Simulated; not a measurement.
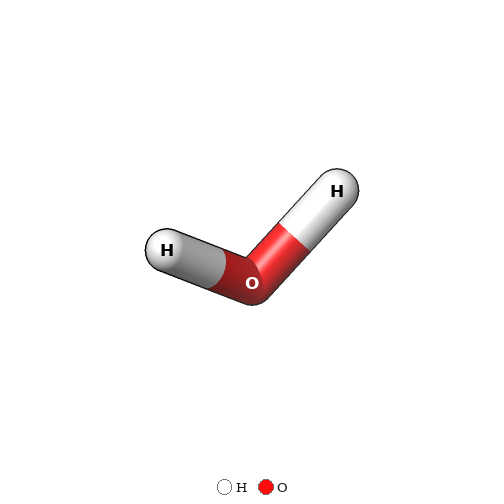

The computed structure is the end point of a PBE0-D4/def2-TZVP optimisation. Level of theory: RKS PBE0-D4/def2-TZVPP.

**Give the HOMO energy (Kohn–Sham orbital) at this level.**

−8.90 eV.

**What is the LUMO energy (Kohn–Sham orbital)?**

0.85 eV.

The PBE0-D4/def2-TZVPP run behind this (3 atoms in its input) took 0.15 s of wall time on 4 threads of Arm Neoverse V2. The host was shared with other jobs. The program was a development build.
